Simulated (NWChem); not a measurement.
# CH8O2Si2 (SMILES C[SiH](O)[SiH2]O) at 4 levels

Wanted: a comparison of 4 runs (HF/STO-3G, HF/3-21G, B3LYP/6-31G*) of CH8O2Si2. 

The results are computed with NWChem 7.3.0.

## (1) The molecule

CH8O2Si2: 13 atoms, total charge 0, spin state singlet. As SMILES, `C[SiH](O)[SiH2]O`. The coordinates come from a PBE0-D4/def2-TZVP relaxation. This is one conformer, not always the lowest.

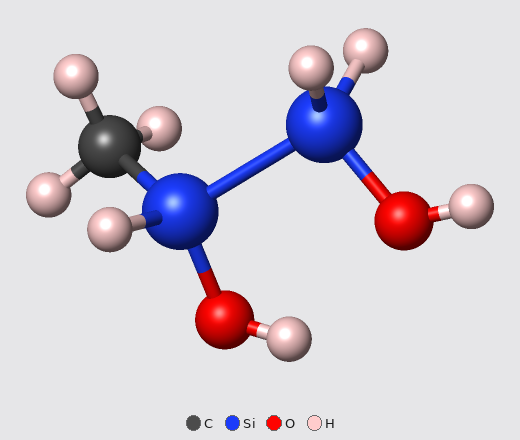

Viewed from a chosen angle; carbon dark grey, silicon blue, oxygen red, hydrogen pink.

## (2) Energy and gradient at HF/STO-3G (run 1)

Contents of ch8o2si2.nw:

```
start ch8o2si2
memory 2200 mb
charge 0
geometry noautosym nocenter noautoz
  C    -1.788000    0.227500    1.178600
  Si   -0.515900    0.705300   -0.093200
  O     0.554700    1.765400    0.593200
  Si    0.829900   -1.072200   -0.847900
  O     2.310400   -0.310500   -0.930100
  H    -2.300300    1.117600    1.552800
  H    -1.326800   -0.284900    2.025300
  H    -2.539800   -0.434800    0.740800
  H    -1.212200    1.338500   -1.253100
  H     1.459000    1.679300    0.279300
  H     0.892900   -2.227500    0.098200
  H     0.450300   -1.640100   -2.175500
  H     3.071100   -0.824900   -1.203400
end
basis spherical bse
  * library STO-3G
end
scf
  thresh 1e-08
  maxiter 80
end
task scf gradient
```

The run is started by

```sh
$ nwchem ch8o2si2.nw > ch8o2si2.out
```

What it wrote:

```text
[...]
  functions       =    41
[...]
  wavefunction    = RHF
[...]
         Total SCF energy =   -760.993513237830
      One-electron energy =  -1666.485834016664
      Two-electron energy =    600.616933193291
 Nuclear repulsion energy =    304.875387585542
        Time for solution =      2.4s
[...]
                         RHF ENERGY GRADIENTS
    atom               coordinates                        gradient
                 x          y          z           x          y          z
   1 C      -3.378830   0.429913   2.227231    0.004284  -0.000282  -0.002572
   2 Si     -0.974910   1.332824  -0.176122   -0.005335   0.025452   0.047881
   3 O       1.048231   3.336122   1.120985    0.019595  -0.026145  -0.026444
   4 Si      1.568284  -2.026164  -1.602299    0.028972   0.026128   0.000493
   5 O       4.366023  -0.586760  -1.757634    0.012536  -0.035005  -0.011197
   6 H      -4.346937   2.111958   2.934367   -0.003493   0.008862   0.001427
   7 H      -2.507288  -0.538383   3.827262    0.005687  -0.004035   0.005809
   8 H      -4.799526  -0.821653   1.399909   -0.006162  -0.005430  -0.005514
   9 H      -2.290726   2.529398  -2.368016   -0.014723   0.012864  -0.026361
  10 H       2.757110   3.173417   0.527800   -0.019858   0.009796   0.014899
  11 H       1.687336  -4.209365   0.185571    0.001430  -0.025629   0.020973
[...]
```

It took 3.6 s on 1 thread of AMD EPYC 9R45 (Zen 5), shared host; peak memory 0.098 GiB.

## (3) Energy and forces at HF/3-21G (run 2)

Contents of run.py:

```python
from ase import Atoms
from ase.calculators.nwchem import NWChem

mol = Atoms(['C', 'Si', 'O', 'Si', 'O', 'H', 'H', 'H', 'H', 'H', 'H', 'H', 'H'], positions=[
    [-1.788000, 0.227500, 1.178600],
    [-0.515900, 0.705300, -0.093200],
    [0.554700, 1.765400, 0.593200],
    [0.829900, -1.072200, -0.847900],
    [2.310400, -0.310500, -0.930100],
    [-2.300300, 1.117600, 1.552800],
    [-1.326800, -0.284900, 2.025300],
    [-2.539800, -0.434800, 0.740800],
    [-1.212200, 1.338500, -1.253100],
    [1.459000, 1.679300, 0.279300],
    [0.892900, -2.227500, 0.098200],
    [0.450300, -1.640100, -2.175500],
    [3.071100, -0.824900, -1.203400],
])

calc = NWChem(
    label='work',
    theory='scf',
    memory='2200 mb',
    basis='3-21G',
    basispar='spherical bse',
    scf={'nopen': '0', 'rhf': None, 'thresh': '1e-08', 'maxiter': '80'},
)
mol.calc = calc

forces = mol.get_forces()
print(f"energy = {mol.get_potential_energy():.6f} eV")
print("forces (eV/A):")
for s, f in zip(mol.symbols, forces):
    print(f"{s:2s} {f[0]:10.5f} {f[1]:10.5f} {f[2]:10.5f}")
print("dipole (e A):", mol.get_dipole_moment().round(4))
```

The run is started by

```sh
$ export ASE_NWCHEM_COMMAND="nwchem PREFIX.nwi > PREFIX.nwo"
$ python run.py
```

What it wrote:

```text
energy = -20845.692634 eV
forces (eV/A):
C    -0.65625   -0.38726    0.48640
Si   -0.92251   -0.17072   -0.79211
O     0.85458    0.45879    0.14290
Si   -1.10413   -0.73621    0.01789
O     0.73590    0.36875   -0.03029
H     0.12742   -0.26333   -0.04376
H    -0.16301    0.13128   -0.16419
H     0.11832    0.13041    0.17509
H     0.04145   -0.13596   -0.00437
H     0.56693    0.30977    0.20271
H    -0.08459    0.05415    0.00046
H    -0.07847    0.04541    0.05744
H     0.56431    0.19499   -0.04818
dipole (e A): [ 0.172  -0.5234 -0.2202]
```

The calculator wrote work.nwi:

```
title "work"

permanent_dir work

scratch_dir work

start work

geometry units angstrom nocenter noautosym noautoz
  C  -1.7880000000000000e+00 2.2750000000000001e-01 1.1786000000000001e+00
  Si -5.1590000000000003e-01 7.0530000000000004e-01 -9.3200000000000005e-02
  O  5.5469999999999997e-01 1.7654000000000001e+00 5.9319999999999995e-01
  Si 8.2989999999999997e-01 -1.0722000000000000e+00 -8.4789999999999999e-01
  O  2.3104000000000000e+00 -3.1050000000000000e-01 -9.3010000000000004e-01
  H  -2.3003000000000000e+00 1.1175999999999999e+00 1.5528000000000000e+00
  H  -1.3268000000000000e+00 -2.8489999999999999e-01 2.0253000000000001e+00
  H  -2.5398000000000001e+00 -4.3480000000000002e-01 7.4080000000000001e-01
  H  -1.2121999999999999e+00 1.3385000000000000e+00 -1.2531000000000001e+00
  H  1.4590000000000001e+00 1.6793000000000000e+00 2.7929999999999999e-01
  H  8.9290000000000003e-01 -2.2275000000000000e+00 9.8199999999999996e-02
  H  4.5029999999999998e-01 -1.6400999999999999e+00 -2.1755000000000000e+00
  H  3.0710999999999999e+00 -8.2489999999999997e-01 -1.2034000000000000e+00
end

memory 2200 mb

basis spherical bse noprint
   * library 3-21G
end

scf
  nopen 0
  rhf
  thresh 1e-08
  maxiter 80
end

task scf gradient
```

work.nwo (excerpt; [...] marks lines left out):

```text
[...]
      One-electron energy =  -1667.701975042931
[... 1 line left out ...]
 Nuclear repulsion energy =    304.875387585542
[... 47 lines left out ...]
                       ROHF Final Molecular Orbital Analysis
[... 266 lines left out ...]
     1   1 0 0      0.324976      0.000000     28.502737
[...]
  wavefunction    =   RHF
                         RHF ENERGY GRADIENTS
    atom               coordinates                        gradient
                 x          y          z           x          y          z
   1 C      -3.378830   0.429913   2.227231    0.012762   0.007531  -0.009459
   2 Si     -0.974910   1.332824  -0.176122    0.017940   0.003320   0.015404
   3 O       1.048231   3.336122   1.120985   -0.016619  -0.008922  -0.002779
[... 9 lines of this table left out ...]
  13 H       5.803537  -1.558835  -2.274096   -0.010974  -0.003792   0.000937
[...]
```

It took 4.2 s on 1 thread of AMD EPYC 9R45 (Zen 5), shared host; peak memory 0.099 GiB.

Run 3 isn't shown in full; the table further down has it.

## (4) Energy and gradient at B3LYP/6-31G(d) (spherical functions) (run 4)

Contents of ch8o2si2.nw:

```
start ch8o2si2
title "CH8O2Si2 B3LYP"
memory 2200 mb
charge 0
geometry units angstrom noautosym nocenter noautoz
   C     -1.788000     0.227500     1.178600
   Si    -0.515900     0.705300    -0.093200
   O      0.554700     1.765400     0.593200
   Si     0.829900    -1.072200    -0.847900
   O      2.310400    -0.310500    -0.930100
   H     -2.300300     1.117600     1.552800
   H     -1.326800    -0.284900     2.025300
   H     -2.539800    -0.434800     0.740800
   H     -1.212200     1.338500    -1.253100
   H      1.459000     1.679300     0.279300
   H      0.892900    -2.227500     0.098200
   H      0.450300    -1.640100    -2.175500
   H      3.071100    -0.824900    -1.203400
end
basis spherical bse
   * library 6-31G*
end
dft
   xc b3lyp
   grid fine
   convergence energy 1e-08
   iterations 100
   mulliken
   print medium
end
task dft gradient
```

The run is started by

```sh
$ nwchem ch8o2si2.nw > ch8o2si2.out
```

What it wrote (excerpt; [...] marks lines left out):

```text
[...]
          Wavefunction type:  closed shell.
          No. of atoms     :    13
          No. of electrons :    58
[...]
          Charge           :     0
          Spin multiplicity:     1
[...]
          AO basis - number of functions:    94
[...]
              XC Information
              --------------
                         B3LYP Method XC Potential
                     Hartree-Fock (Exact) Exchange  0.200
                        Slater Exchange Functional  0.800 local
                    Becke 1988 Exchange Functional  0.720 non-local
              Lee-Yang-Parr Correlation Functional  0.810
                  VWN I RPA Correlation Functional  0.190 local
[...]
 d= 0,ls=0.0,diis     1   -772.3202310330 -1.08D+03  1.67D-02  9.08D-01     2.1
[...]
 d= 0,ls=0.0,diis    10   -772.4217685602 -3.93D-09  2.92D-07  1.74D-09    16.5
         Total DFT energy =     -772.421768560210
      One electron energy =    -1673.788023244554
           Coulomb energy =      664.142727033351
    Exchange-Corr. energy =      -67.651859934549
 Nuclear repulsion energy =      304.875387585542
[...]
      Total Density - Mulliken Population Analysis
     ---------------------------------------------
[...]
  wavefunction    = closed shell
                         DFT ENERGY GRADIENTS
    atom               coordinates                        gradient
                 x          y          z           x          y          z
   1 C      -3.378830   0.429913   2.227231    0.002330   0.001047  -0.001356
   2 Si     -0.974910   1.332824  -0.176122    0.001956   0.004868   0.008466
   3 O       1.048231   3.336122   1.120985   -0.000310  -0.008810  -0.007982
   4 Si      1.568284  -2.026164  -1.602299    0.008245   0.004714  -0.000239
   5 O       4.366023  -0.586760  -1.757634   -0.003177  -0.011418  -0.002231
   6 H      -4.346937   2.111958   2.934367    0.001290  -0.001256  -0.001327
   7 H      -2.507288  -0.538383   3.827262   -0.000295   0.000958  -0.002038
   8 H      -4.799526  -0.821653   1.399909    0.002169   0.001472   0.000153
   9 H      -2.290726   2.529398  -2.368016    0.001023   0.000177   0.000990
  10 H       2.757110   3.173417   0.527800   -0.007991   0.001142   0.002801
  11 H       1.687336  -4.209365   0.185571    0.000783   0.001185  -0.000562
[...]
```

Run time: 21 s. Hardware: 1 thread of AMD EPYC 9R45 (Zen 5), shared host; peak memory 0.13 GiB.

## (5) Overview of the runs

```tsv
run	level	Cartesian functions	iteration cap	energy (Eh)	dipole moment (D)	HOMO energy (eV)	LUMO energy (eV)	wall time
1	HF/STO-3G	no	80	-760.993513	2.16	-7.81	10.56	3.6 s
2	HF/3-21G	no	80	-766.065081	2.85	-10.35	3.34	4.2 s
3	B3LYP/6-31G* (Cartesian functions)	yes	100	-772.428663	–	–	–	22 s
4	B3LYP/6-31G* (spherical functions)	no	100	-772.421769	2.05	-7.17	-0.38	21 s
```

## (6) What came out

| quantity | value |
| --- | --- |
| run 4: total energy | -772.42177 Eh |
| run 4: dipole moment | 2.05 D |
| run 4: HOMO energy | -7.17 eV |
| run 4: LUMO energy | -0.38 eV |
| run 4: HOMO–LUMO gap | 6.79 eV |
| run 4: largest force on an atom | 0.620 eV/Å |

In words: Over runs 1, 2, 4 the dipole moment (its size) runs from 2.05 D (B3LYP/6-31G*) to 2.85 D (HF/3-21G). The two ends differ in method and basis. Over runs 1, 2, 4 the HOMO–LUMO gap runs from 6.79 eV (B3LYP/6-31G*) to 18.38 eV (HF/STO-3G). In run 1 the basis is minimal, so the values are rough. All runs together took 51 s, the longest 22 s.
